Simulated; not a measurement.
**The alpha-In2S3 ferroelectric layer monolayer under a gate**

How does the alpha-In2S3 ferroelectric layer monolayer take up charge from its gate?

Calculated with an electronic-structure code; plane-wave DFT, PBE-D3(BJ), built-in PAW.

## (1) The starting structure

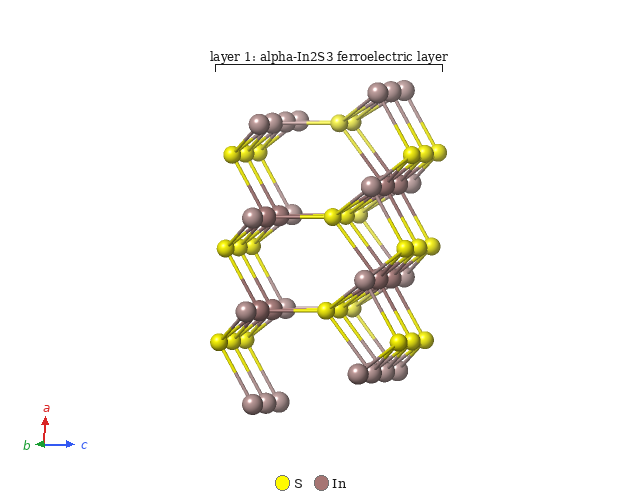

The starting structure, seen from the side, with the c axis across the page (sulfur yellow, indium brown). 2×2×1 cells are drawn. Some periodic images of atoms are drawn too.

The cell holds 5 atoms: 3 S and 2 In. Cell: a = 3.940 Å, b = 3.940 Å, c = 44.225 Å, α = 90.0°, β = 90.0°, γ = 120.0°. Vacuum lies along c.

## (2) Relaxation

The starting cell is a guess, so the in-plane lattice and the atoms are relaxed first, with the slab cut off from its images along the normal.

input.yaml

```yaml
crystal:
  lattice:
    - [3.94, 0.0, 0.0]
    - [-1.97, 3.4121400909, 0.0]
    - [0.0, 0.0, 44.2250659216]
  atoms:
    - { symbol: S, position: [0.0, 0.0, 0.4250982923] }
    - { symbol: In, position: [0.3333333333, 0.6666666667, 0.4530998919] }
    - { symbol: S, position: [0.3333333333, 0.6666666667, 0.5089505718] }
    - { symbol: In, position: [0.6666666667, 0.3333333333, 0.5466371936] }
    - { symbol: S, position: [0.0, 0.0, 0.5749017077] }
  periodic: [true, true, false]
kpoints:
  mp_grid: { grid: [12, 12, 1] }
hamiltonian:
  xc: pbe
  dispersion: d3bj
scf:
  occupations: { method: fermi_dirac, width: 0.05 }
  convergence: { dr2_threshold: 1.0e-09 }
relax:
  f_tol: 0.004
  max_steps: 90
  cell: {}
output:
  write_potential: true
  write_density: true
  volumetric_format: npy
```

Started as:

```
> dft run input.yaml --threads 4 --pin off --max-ram 6144MiB --backend cpu --events-out ev --progress --plain --runs-dir out
```

Numbers of over 12 decimals in the logs are rounded to 6 here.

Output:

```text
Warning: relax.cell: scf.convergence.dr2_threshold = 1e-9 eV is looser than the 1.8090195166e-10 eV advised for a relaxation that steers and ends on the stress (1e-10 eV for each atom of the cell: 5, times the square of relax.cell.stress_2d_tol = 0.05 N/m over 16.6 Å (the atoms' height at the walk's start and 5 Å past either face), 3.008e-2 GPa, over a crystal's default 0.05). What an SCF threshold leaves in a stress goes as its square root, and in the free energy as the threshold itself, and one threshold admits the most on a small cell: [figures from the program's tests cut] Set scf.convergence.dr2_threshold to 1.8090195166e-10 eV or tighter. [rest of the remark cut]
Engine: dft, x86_64-unknown-linux-gnu
Pseudopotentials: kind: paw
Pseudopotential: S, paw, valence charge 6, recommended cutoff 420 eV (normal), S.paw
Pseudopotential: In, paw, valence charge 13, recommended cutoff 420 eV (normal), In.paw
Functional definition: PBE
  parameter kappa = 0.804
  parameter beta = 0.066725
  exchange = pbe_x(kappa = kappa, mu = beta*pi^2/3)
  correlation = pbe_c(beta = beta)
Crystal: 5 atoms, lattice volume = 594.554 Å³
Basis set: ecut = 420 eV, 11739 PW (Γ), exchange–correlation on 54×54×600 points (8 copies of the dense FFT grid, shifted against one another)
Bands: 27, of which v1, the nominal top of the filled ones, is band 22 counted from 1 (21 counted from 0)
Symmetry: 6 space group operations
Space group: P3m1 (ITA 156), of the structure as read, at distance tolerance 8.4e-5 Å
k-points: 19 of 144 (time reversal used)
Non-local potential: S, projectors of the file, l = 0: 2, l = 1: 2, l = 2: 2
Non-local potential: In, projectors of the file, l = 0: 2, l = 1: 2, l = 2: 2, l = 3: 2
PAW form: soft (Blöchl's): semilocal exchange-correlation on the pseudo side does not see the compensation charge
PAW one-centre angular grid: S, 110 points (default); XC on 64 Gauss nodes
PAW one-centre angular grid: In, 590 points (default); XC on 64 Gauss nodes
Initial density: superposition of atomic densities (neutral atoms: chi_scale 0, normalization atom), corrected by the library's trained network
Initial wavefunctions: pseudopotential atomic-orbital guess
Functional: x = pbe(κ = 0.804, μ = 0.219515), c = pbe(β = 0.066725)
SCF iter   1: F=—  HF=-13905.623365 eV  |F-HF|=—  |Δ(HF+E_count)|=         —  Δρ=6.07e-4  dr2=1.03e-2  ethr=1.77e-3  ⟨swp⟩=13.3  Hψ=3752  notcnv=0
preconditioner: auto → Resta (q_TF=auto, 1.768 Å⁻¹)  ε∞=1.6  [insulator: Δε(μ)=1.153 eV  Ē_g=12.793 eV  σ=0.050 eV  W_gap=1.00  n_scr=24 (ndim 8)  ℏωp=10.1 eV  f_vac=0.766  D(μ)=0.00/eV (n_scr^D=0)  ε∞_Penn≈1.6  vacuum switching on, ρ_ref=1.2e-2 e/Å³]
SCF iter   2: F=—  HF=-13905.626888 eV  |F-HF|=—  |Δ(HF+E_count)|=   3.52e-3  Δρ=7.08e-4  dr2=3.92e-2  ethr=2.35e-5  ⟨swp⟩=3.5  Hψ=1459  notcnv=0  defer=13
SCF iter   3: F=—  HF=-13905.623441 eV  |F-HF|=—  |Δ(HF+E_count)|=   3.45e-3  Δρ=2.35e-4  dr2=1.84e-3  ethr=2.35e-5  ⟨swp⟩=2.7  Hψ=684  notcnv=0  defer=13
SCF iter   4: F=—  HF=-13905.623625 eV  |F-HF|=—  |Δ(HF+E_count)|=   1.84e-4  Δρ=9.01e-5  dr2=1.29e-4  ethr=4.17e-6  ⟨swp⟩=2.2  Hψ=771  notcnv=0  defer=13
SCF iter   5: F=—  HF=-13905.623729 eV  |F-HF|=—  |Δ(HF+E_count)|=   1.04e-4  Δρ=4.95e-5  dr2=2.84e-5  ethr=2.94e-7  ⟨swp⟩=3.4  Hψ=1026  notcnv=0  defer=13
SCF iter   6: F=—  HF=-13905.623616 eV  |F-HF|=—  |Δ(HF+E_count)|=   1.14e-4  Δρ=2.08e-5  dr2=2.78e-6  ethr=6.45e-8  ⟨swp⟩=2.8  Hψ=863  notcnv=0  defer=13
SCF iter   7: F=—  HF=-13905.623601 eV  |F-HF|=—  |Δ(HF+E_count)|=   1.50e-5  Δρ=6.57e-6  dr2=2.81e-7  ethr=6.31e-9  ⟨swp⟩=3.2  Hψ=1075  notcnv=0  defer=13
SCF iter   8: F=—  HF=-13905.623601 eV  |F-HF|=—  |Δ(HF+E_count)|=   3.37e-7  Δρ=2.07e-6  dr2=4.07e-8  ethr=6.39e-10  ⟨swp⟩=3.0  Hψ=1033  notcnv=0  defer=13
SCF iter   9: F=—  HF=-13905.623601 eV  |F-HF|=—  |Δ(HF+E_count)|=   2.82e-8  Δρ=6.90e-7  dr2=2.83e-9  ethr=9.24e-11  ⟨swp⟩=3.0  Hψ=971  notcnv=0  defer=13
SCF iter  10: F=-13905.623601 eV  HF=-13905.623601 eV  |F-HF|=2.32e-9  |Δ(HF+E_count)|=   2.03e-8  Δρ=2.21e-7  dr2=4.38e-10  ethr=2.27e-12  ⟨swp⟩=11.4  Hψ=4320  notcnv=0
SCF 1 converged in 10 iterations: F = -13905.623601 eV  dr2 = 4.38e-10
  greatest PAW one-centre occupation: 0.985 electrons in one spin orbital (limit 2), on the In atom at site 3 (counted from 0), in its partial waves of l = 2
relax step   1: F+E_penalty+E_count = -13905.62360096 eV  Δ(F+E_penalty+E_count) = +0.000e0 eV  max|allowed force component| = 7.130e-1 eV/Å  Δτ_max = 0.0000 Å  P = -3.097 N/m  Ω = 594.554 Å³  fix = [c, alpha, beta]  reactions: c -0.000 N/m  (10 SCF iters, accepted)
Crystal: 5 atoms, lattice volume = 584.969 Å³
Basis set: ecut = 420 eV, 11595 PW (Γ), exchange–correlation on 54×54×600 points (8 copies of the dense FFT grid, shifted against one another)
Initial density: handed on by an earlier stage of this run
Initial wavefunctions: those handed on with the density
iter 1 solved again at ethr=2.77e-4 eV; its pass at ethr=3.10e-3 eV (dr2=1.22e-1 eV) is discarded
SCF iter   1: F=—  HF=-13905.743601 eV  |F-HF|=—  |Δ(HF+E_count)|=         —  Δρ=3.99e-3  dr2=1.23e-1  ethr=2.77e-4  ⟨swp⟩=2.4  Hψ=4462  notcnv=0
preconditioner: auto → Resta (q_TF=auto, 1.773 Å⁻¹)  ε∞=1.6  [insulator: Δε(μ)=1.264 eV  Ē_g=13.121 eV  σ=0.050 eV  W_gap=1.00  n_scr=24 (ndim 8)  ℏωp=10.2 eV  f_vac=0.775  D(μ)=0.00/eV (n_scr^D=0)  ε∞_Penn≈1.6  vacuum switching on, ρ_ref=1.2e-2 e/Å³]
SCF iter   2: F=—  HF=-13905.744379 eV  |F-HF|=—  |Δ(HF+E_count)|=   7.77e-4  Δρ=2.30e-3  dr2=2.36e-1  ethr=2.77e-4  ⟨swp⟩=6.0  Hψ=1477  notcnv=0  defer=8
SCF iter   3: F=—  HF=-13905.726431 eV  |F-HF|=—  |Δ(HF+E_count)|=   1.79e-2  Δρ=1.72e-3  dr2=5.56e-2  ethr=2.77e-4  ⟨swp⟩=5.2  Hψ=1112  notcnv=0  defer=12
SCF iter   4: F=—  HF=-13905.720861 eV  |F-HF|=—  |Δ(HF+E_count)|=   5.57e-3  Δρ=8.23e-4  dr2=8.75e-3  ethr=1.26e-4  ⟨swp⟩=2.9  Hψ=781  notcnv=0  defer=12
SCF iter   5: F=—  HF=-13905.720118 eV  |F-HF|=—  |Δ(HF+E_count)|=   7.43e-4  Δρ=1.89e-4  dr2=2.69e-4  ethr=1.99e-5  ⟨swp⟩=2.5  Hψ=739  notcnv=0  defer=12
SCF iter   6: F=—  HF=-13905.720197 eV  |F-HF|=—  |Δ(HF+E_count)|=   7.90e-5  Δρ=8.12e-5  dr2=3.24e-5  ethr=6.12e-7  ⟨swp⟩=3.1  Hψ=1051  notcnv=0  defer=12
SCF iter   7: F=—  HF=-13905.720130 eV  |F-HF|=—  |Δ(HF+E_count)|=   6.70e-5  Δρ=2.72e-5  dr2=5.59e-6  ethr=7.36e-8  ⟨swp⟩=3.2  Hψ=1072  notcnv=0  defer=12
SCF iter   8: F=—  HF=-13905.720129 eV  |F-HF|=—  |Δ(HF+E_count)|=   7.48e-7  Δρ=7.71e-6  dr2=1.01e-6  ethr=1.27e-8  ⟨swp⟩=3.3  Hψ=1056  notcnv=0  defer=12
[...]
SCF iter   3: F=—  HF=-13905.738472 eV  |F-HF|=—  |Δ(HF+E_count)|=   5.22e-3  Δρ=6.79e-4  dr2=4.37e-3  ethr=5.28e-5  ⟨swp⟩=3.3  Hψ=853  notcnv=0  defer=15
SCF iter   4: F=—  HF=-13905.738065 eV  |F-HF|=—  |Δ(HF+E_count)|=   4.07e-4  Δρ=2.09e-4  dr2=3.05e-4  ethr=9.93e-6  ⟨swp⟩=2.4  Hψ=837  notcnv=0  defer=15
SCF iter   5: F=—  HF=-13905.738047 eV  |F-HF|=—  |Δ(HF+E_count)|=   1.74e-5  Δρ=5.11e-5  dr2=1.14e-5  ethr=6.94e-7  ⟨swp⟩=2.8  Hψ=886  notcnv=0  defer=15
SCF iter   6: F=—  HF=-13905.737930 eV  |F-HF|=—  |Δ(HF+E_count)|=   1.17e-4  Δρ=1.80e-5  dr2=1.97e-6  ethr=2.59e-8  ⟨swp⟩=3.3  Hψ=1076  notcnv=0  defer=15
SCF iter   7: F=—  HF=-13905.737906 eV  |F-HF|=—  |Δ(HF+E_count)|=   2.38e-5  Δρ=8.91e-6  dr2=8.98e-7  ethr=4.48e-9  ⟨swp⟩=3.2  Hψ=1062  notcnv=0  defer=15
SCF iter   8: F=—  HF=-13905.737906 eV  |F-HF|=—  |Δ(HF+E_count)|=   5.63e-8  Δρ=3.19e-6  dr2=1.13e-7  ethr=2.04e-9  ⟨swp⟩=3.0  Hψ=915  notcnv=0  defer=15
SCF iter   9: F=—  HF=-13905.737906 eV  |F-HF|=—  |Δ(HF+E_count)|=   1.62e-9  Δρ=1.00e-6  dr2=4.42e-9  ethr=2.57e-10  ⟨swp⟩=3.3  Hψ=1062  notcnv=0  defer=15
SCF iter  10: F=-13905.737906 eV  HF=-13905.737906 eV  |F-HF|=4.91e-10  |Δ(HF+E_count)|=   4.37e-9  Δρ=3.01e-7  dr2=4.04e-10  ethr=2.27e-12  ⟨swp⟩=11.5  Hψ=4406  notcnv=0
SCF 3 converged in 10 iterations: F = -13905.737906 eV  dr2 = 4.04e-10
relax step   3: F+E_penalty+E_count = -13905.73790617 eV  Δ(F+E_penalty+E_count) = -1.780e-2 eV  max|allowed force component| = 1.277e-1 eV/Å  Δτ_max = 0.0665 Å  P = -0.284 N/m  Ω = 580.701 Å³  energy of the carried Pulay correction = +5.485e-4 eV  fix = [c, alpha, beta]  reactions: c -0.000 N/m  (10 SCF iters, accepted)
[...]
relax step   4: F+E_penalty+E_count = -13905.73933018 eV  Δ(F+E_penalty+E_count) = -1.424e-3 eV  max|allowed force component| = 4.642e-2 eV/Å  Δτ_max = 0.0081 Å  P = -0.129 N/m  Ω = 578.371 Å³  energy of the carried Pulay correction = +6.421e-4 eV  fix = [c, alpha, beta]  reactions: c -0.000 N/m  (9 SCF iters, accepted)
[...]
relax step   5: F+E_penalty+E_count = -13905.73962542 eV  Δ(F+E_penalty+E_count) = -2.952e-4 eV  max|allowed force component| = 3.379e-3 eV/Å  Δτ_max = 0.0031 Å  P = -0.011 N/m  Ω = 577.048 Å³  energy of the carried Pulay correction = +6.954e-4 eV  fix = [c, alpha, beta]  reactions: c -0.000 N/m  (8 SCF iters, accepted)
Initial wavefunctions: pseudopotential atomic-orbital guess (no wavefunctions were taken with the density)
iter 1 solved again at ethr=2.06e-7 eV; its pass at ethr=3.10e-3 eV (dr2=9.07e-5 eV) is discarded
SCF iter   1: F=—  HF=-13905.739024 eV  |F-HF|=—  |Δ(HF+E_count)|=         —  Δρ=2.03e-5  dr2=4.10e-7  ethr=2.06e-7  ⟨swp⟩=5.5  Hψ=6371  notcnv=0
preconditioner: auto → Resta (q_TF=auto, 1.777 Å⁻¹)  ε∞=1.6  [insulator: Δε(μ)=1.228 eV  Ē_g=13.052 eV  σ=0.050 eV  W_gap=1.00  n_scr=24 (ndim 8)  ℏωp=10.3 eV  f_vac=0.770  D(μ)=0.00/eV (n_scr^D=0)  ε∞_Penn≈1.6  vacuum switching on, ρ_ref=1.2e-2 e/Å³]
SCF iter   2: F=—  HF=-13905.738887 eV  |F-HF|=—  |Δ(HF+E_count)|=   1.37e-4  Δρ=9.39e-6  dr2=8.42e-8  ethr=9.31e-10  ⟨swp⟩=3.4  Hψ=1402  notcnv=0
SCF iter   3: F=—  HF=-13905.738887 eV  |F-HF|=—  |Δ(HF+E_count)|=   1.22e-7  Δρ=1.81e-6  dr2=4.69e-9  ethr=1.91e-10  ⟨swp⟩=2.7  Hψ=1058  notcnv=0
SCF iter   4: F=—  HF=-13905.738887 eV  |F-HF|=—  |Δ(HF+E_count)|=   5.38e-9  Δρ=3.48e-7  dr2=1.96e-9  ethr=2.27e-12  ⟨swp⟩=18.6  Hψ=5166  notcnv=0
SCF iter   5: F=—  HF=-13905.738887 eV  |F-HF|=—  |Δ(HF+E_count)|=  1.82e-12  Δρ=1.78e-7  dr2=2.26e-9  ethr=2.27e-12  ⟨swp⟩=9.5  Hψ=3319  notcnv=0
SCF iter   6: F=-13905.738887 eV  HF=-13905.738887 eV  |F-HF|=9.09e-11  |Δ(HF+E_count)|=  2.58e-10  Δρ=7.80e-8  dr2=1.27e-10  ethr=2.27e-12  ⟨swp⟩=7.7  Hψ=3176  notcnv=0
SCF 6 converged in 6 iterations: F = -13905.738887 eV  dr2 = 1.27e-10
relax step   6: F+E_penalty+E_count = -13905.73888725 eV  Δ(F+E_penalty+E_count) = +7.382e-4 eV  max|allowed force component| = 3.357e-3 eV/Å  Δτ_max = 0.0000 Å  P = -0.009 N/m  Ω = 577.048 Å³  fix = [c, alpha, beta]  reactions: c -0.000 N/m  stress off target by 9.28e-3 N/m on what of the cell is left free  SCF on the basis re-selected at this cell (its energy is not comparable with the rows above)  (6 SCF iters)
basis re-selected at this cell: Δ(F+E_penalty+E_count) = +7.382e-4 eV, ΔP = +0.002 N/m vs the last step (what re-selecting the basis moved, of the pressure what is left beyond the Pulay correction that the steps carried, after the strain that the cell walked since its last selection, with what the two solves' SCF thresholds leave and, on support functions, any second-order correction that the steps lacked; it is no m [...]
WARN: The output density's exchange-correlation potential varies sharply where the density is thin. Do not read a vacuum level from v_tot or v_xc, or from such a field of the output density. On a cell that repeats whose density bears no net charge and no dipole along the vacuum's axis use v_es (v_loc + v_h of the components); under efield.dipole_correction with no amplitude use v_es + v_field, which holds any externa [...]
SCF converged after 6 iterations
Free energy (F): -13905.738887 eV
Harris-Foulkes:  -13905.738887 eV  (|F-HF|=9.09e-11)
Internal energy: -13905.738887 eV  (E = F + TS)
E sigma→0 (E₀):  -13905.738887 eV
Entropy (-TS):   -0.000000 eV (-0.000 meV/atom)
Fermi energy:    -5.614855 eV
--- Per-component energies (eV) ---
  E_band       = -669.182657
  E_kinetic    = 805.654205
  E_local      = -115316.898353  (includes V_loc(G=0)·N_el)
  E_nonlocal   = 823.256358
  E_hartree    = 57052.891495
  E_xc         = -719.467394
  E_vxc        = -457.896536  (∫ρ·V_xc dr)
  E_paw        = -10115.746801  (= ΣΔE_a)
  E_vpaw       = -629.082429  (= ΣTr[D̂ρ^β])
  E_aug_tail   = 0.000057  (compensation charges beyond the density's cutoff)
  E_ewald      = 53565.748629
  E_disp       = -1.177085  (pairwise vdW)
  E_smearing   = -0.000000  (= −TS)
  E_closure    = 0.000000  (closes the sum)
  Σ components = -13905.738887   (vs F -13905.738887, Δ=0.00e0)
--- Forces (eV/Å), atoms counted from 1 ---
  atom   1  S      0.00000000     0.00000000    -0.00027456
  atom   2  In     0.00000000    -0.00000000    -0.00113570
  atom   3  S     -0.00000000     0.00000000     0.00335760
  atom   4  In     0.00000000     0.00000000    -0.00225345
  atom   5  S      0.00000000    -0.00000000     0.00030787
  max |Σ_I F_I| component: 1.76e-6 eV/Å
--- 2D stress c σ (N/m, compression-positive) ---
       -0.009280       0.000000      -0.000000
       -0.000000      -0.009280      -0.000000
       -0.000000      -0.000000      -0.000000
  P = ½ c Tr σ = -0.0093 N/m
--- Band table (eV; the first three rows and the last of 19) ---
  k-point 0: bands = [... 18 lower, -6.7270, -6.7270, -6.3420, -6.3420, -5.0722, -3.5209, -2.0313, -1.1488, ... 1 higher]
  k-point 1: bands = [... 18 lower, -6.9266, -6.8650, -6.5661, -6.3115, -4.7672, -3.2402, -1.7536, -1.3521, ... 1 higher]
  k-point 2: bands = [... 18 lower, -7.2612, -7.1564, -6.8140, -6.3006, -4.2441, -2.8989, -1.9752, -1.1379, ... 1 higher]
  k-point 18: bands = [... 18 lower, -8.4584, -8.3789, -7.6954, -6.5143, -3.4256, -3.2289, -1.8431, -0.9831, ... 1 higher]
  the weakly bound empty levels are not read free of the cell's end (no_gap_told)
--- Relaxed structure (5 steps of the walk, 5 accepted, 1 SCFs on fresh bases) ---
  F+E_penalty+E_count = -13905.73888725 eV   max|allowed force component| = 3.357e-3 eV/Å   (the final SCF, on the basis selected at the relaxed cell)
  cell:  # Å, volume = 577.0476 Å³
    - [3.881560, 0, 0]
    - [-1.940780, 3.361529, 0]
    - [0, 0, 44.2250659216]
  atoms:
    - { symbol: S, position: [-1.1079324153266953e-17, -3.330669073907781e-17, 0.428086] }
    - { symbol: In, position: [0.333333, 0.666667, 0.454351] }
    - { symbol: S, position: [0.333333, 0.666667, 0.508501] }
    - { symbol: In, position: [0.666667, 0.333333, 0.545097] }
    - { symbol: S, position: [-1.7606132192883086e-17, -3.330669073907781e-17, 0.572652] }
```

The job ended after 45 s (4 threads of Intel Xeon Platinum 8375C at 2.90GHz (Ice Lake), shared host; peak memory 0.98 GiB; 2.9 min of CPU time).

The steps of the relaxation:

```csv
step,energy less that of the first step (eV),largest force component (eV/Å),volume (Å³)
1,0.0000,0.7130,594.55
2,-0.0965,0.3586,584.97
3,-0.1143,0.1277,580.70
4,-0.1157,0.0464,578.37
5,-0.1160,0.0034,577.05
6*,-0.1153,0.0034,577.05
```

Relaxation steps marked * repeat the geometry before them on a plane-wave basis chosen anew for their cell, so energy and pressure can jump there.

The run keeps the 6 symmetry operations that it works with, so distortions that break them were not tested.

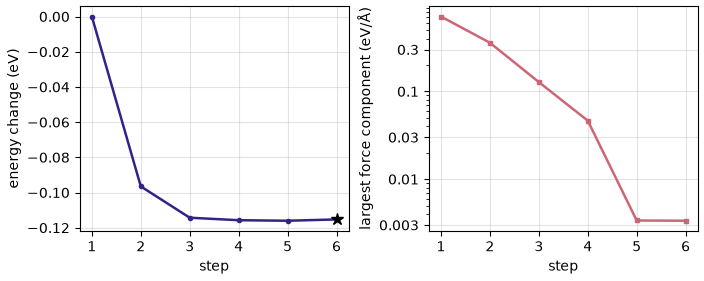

Energy and largest force along the relaxation. Stars mark steps on a basis chosen anew.

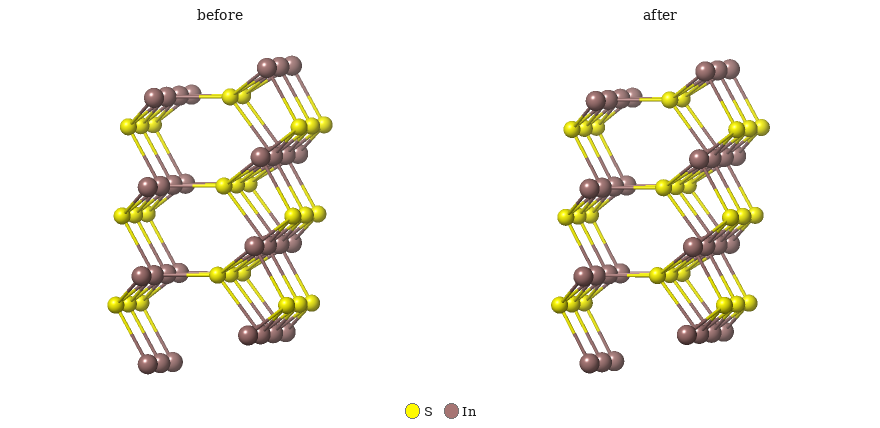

The structure before and after the relaxation, drawn at the same scale.

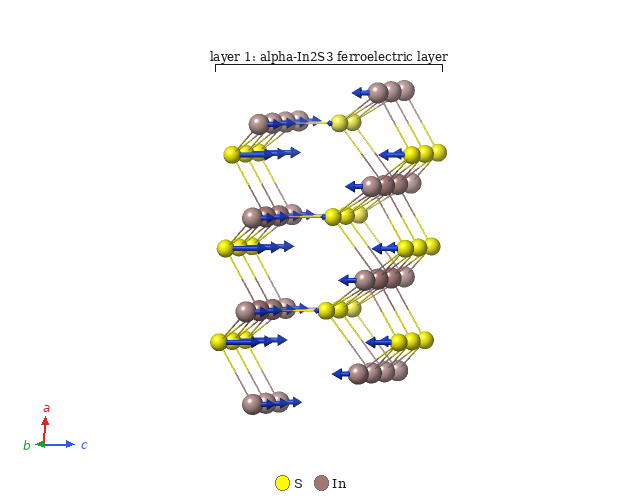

Displacements in the relaxation, exaggerated, measured against the changing cell; the longest in the cell stands for 0.13 Å. 2×2×1 cells are drawn. Some periodic images of atoms are drawn too.

```csv
cell as run,before,after,change
a (Å),3.940,3.882,-1.5 %
b (Å),3.940,3.882,-1.5 %
```

The atoms that moved most (Å, along periodic axes as changes of fractional coordinates times the final cell, across vacuum about the mean position):

```csv
atom,dx,dy,dz,length
S1,0.000,0.000,0.132,0.132
S5,0.000,0.000,-0.099,0.099
In4,0.000,0.000,-0.068,0.068
In2,0.000,0.000,0.055,0.055
S3,0.000,0.000,-0.020,0.020
```

Final coordinates:

```xyz
5
Lattice="3.8816 0.0000 0.0000 -1.9408 3.3615 0.0000 0.0000 0.0000 44.2251" Properties=species:S:1:pos:R:3
S     0.0000    0.0000   18.9321
In    0.0000    2.2410   20.0937
S     0.0000    2.2410   22.4885
In    1.9408    1.1205   24.1070
S     0.0000    0.0000   25.3256
```

The lattice constant a goes from 3.940 to 3.882 Å.

[end of part 1 of 3]

[Logs are printed without paths, hosts, clocks, repeated set-up lines and the standing remarks that a program may print on its own settings, such as how far it seeks lower states.]

[Hosts, paths, dates, database ids (printed as entryN), source tags and the programs' standing remarks are cut or masked in the printed files.]

[Maps of the electrostatic potential energy from the program leave out the sawtooth potential of an applied field or a dipole correction, so their vacuum need not be flat; planar profiles and work functions include it.]
